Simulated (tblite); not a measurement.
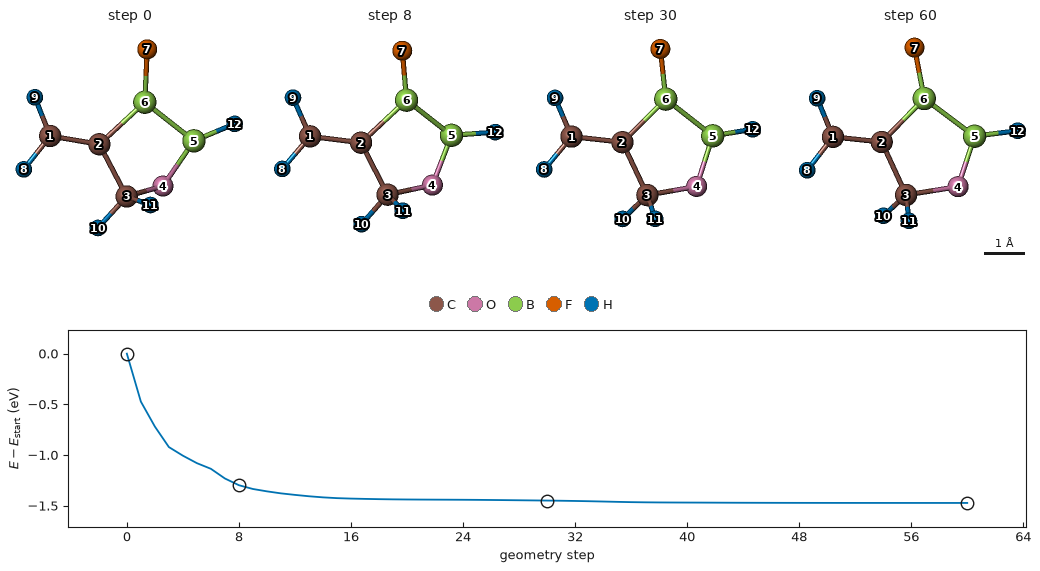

Frames of a relaxation of C₃H₅B₂FO, marked on the history of the run. A ball-and-stick model, seen at a tilt.

These are results of GFN2-xTB geometry optimisation, gas phase (tblite 0.8.0), not measurements. 

Question: What happens along the run?

Answer: The largest move after the best rigid fit is that of H11, 0.67 Å. Largest moves by element: H 0.67 Å, O 0.65 Å, F 0.53 Å, C 0.18 Å, B 0.13 Å. Near-neighbour distances that change, for instance: O4–B5 1.481 → 1.342 Å, B6–F7 1.441 → 1.325 Å, B5–H12 1.197 → 1.172 Å, C3–H11 1.119 → 1.096 Å. Among the angles between lasting bonds that change: B6–B5–H12 123.5° → 138.8°, C3–O4–B5 103.4° → 116.5°, O4–B5–H12 126.8° → 114.7°. Among other motions, torsion angles change about C3–O4 by about 55°, C2–C3 by about 40°. After 60 geometry steps the energy has fallen by 1.472 eV. Cost: 0.62 s on 1 thread of Intel(R) Xeon(R) Processor @ 2.70GHz (shared host). From step 0 to 8: O4 moves most (0.36 Å), energy −1.297 eV. From step 8 to 30: H11 moves most (0.28 Å), energy −0.151 eV. From step 30 to 60: F7 moves most (0.31 Å), energy −0.023 eV.

| step | E − E(0), eV |
| --- | --- |
| 0 | 0.0000 |
| 1 | -0.4728 |
| 2 | -0.7189 |
| 3 | -0.9211 |
| 4 | -1.0060 |
| 5 | -1.0796 |
| 6 | -1.1354 |
| 7 | -1.2308 |
| 8 | -1.2971 |
| 9 | -1.3343 |
| 10 | -1.3577 |
| 13 | -1.4060 |
| 15 | -1.4246 |
| 18 | -1.4346 |
| 21 | -1.4387 |
| 23 | -1.4400 |
| 26 | -1.4427 |
| 28 | -1.4455 |
| 31 | -1.4503 |
| 34 | -1.4580 |
| 36 | -1.4640 |
| 39 | -1.4676 |
| 42 | -1.4692 |
| 44 | -1.4701 |
| 47 | -1.4710 |
| 49 | -1.4713 |
| 52 | -1.4717 |
| 55 | -1.4718 |
| 57 | -1.4719 |
| 60 | -1.4719 |
